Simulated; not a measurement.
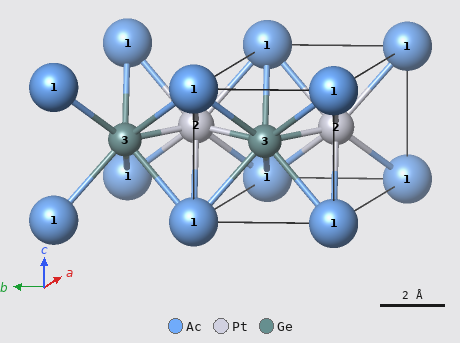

A crystal of AcGePt (built on the BaPtSb type) (coarse preliminary run), before the relaxation. Style: ball-and-stick. Shown: the cell of the calculation, repeated 1 × 2 × 1 with one cell outlined, from a free direction.

Case: volume 25.696 Å^3/atom.

Computed with an electronic-structure code, DFT PBEsol, scalar-relativistic, plane waves, PAW.

Input file:
```yaml
crystal:
  lattice:
    - [4.4317471307, 0.0, 0.0]
    - [-2.2158735654, 3.8380055984, 0.0]
    - [0.0, 0.0, 4.5320995592]
  atoms:
    - { symbol: Ac, position: [0.0, 0.0, 0.0] }
    - { symbol: Pt, position: [0.6666666667, 0.3333333333, 0.5] }
    - { symbol: Ge, position: [0.3333333333, 0.6666666667, 0.5] }
basis:
  ecutwfc: 600
  ecutrho_ratio: 5
kpoints:
  mp_grid: { grid: [6, 6, 4] }
hamiltonian:
  xc: pbesol
scf:
  occupations: { method: gaussian, width: 0.05 }
output:
  forces: true
  stress: true
  eigenvalues: true
relax:
  f_tol: 0.04
  max_steps: 40
  cell: { stress_tol: 0.4, fix: [volume] }
```

What does the optimiser find from here?

The atoms keep their places relative to the cell (all moves are under 0.005 Å). The drawn cell changes at constant volume: a = b 4.432 → 4.455 Å (+0.5 %), c 4.532 → 4.484 Å (−1.1 %). Some distances before and after: Pt2–Ge3 2.559 → 2.572 Å, Ac1–Pt2 3.418 → 3.412 Å, Ac1–Ge3 3.418 → 3.412 Å. The space group stays P-6m2 (No. 187). After 1 accepted move (2 points after the start) the energy has fallen by 3.0 meV per cell of the calculation. All forces vanish by symmetry, so only the cell relaxes. The pressure goes from −5.68 to −5.96 GPa. At 1 point the geometry stayed and the basis and grid were re-selected for the new cell (energy shift of less than 0.05 meV per cell of the calculation at most each time). The run took roughly 80 core-seconds on a shared host.

Final geometry:

```xyz
3
Lattice="4.4554 0.0000 0.0000 -2.2277 3.8585 0.0000 0.0000 0.0000 4.4840" Properties=species:S:1:pos:R:3 pbc="T T T"
Ac    0.0000    0.0000    4.4840
Pt    2.2277    1.2862    2.2420
Ge    0.0000    2.5723    2.2420
```

After the run, drawn alike:

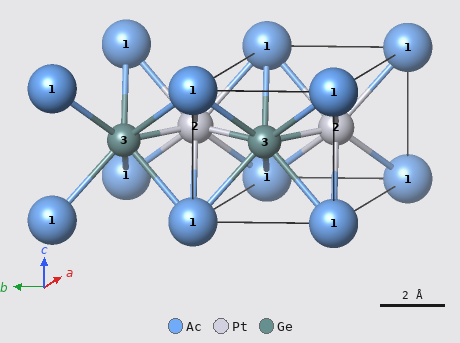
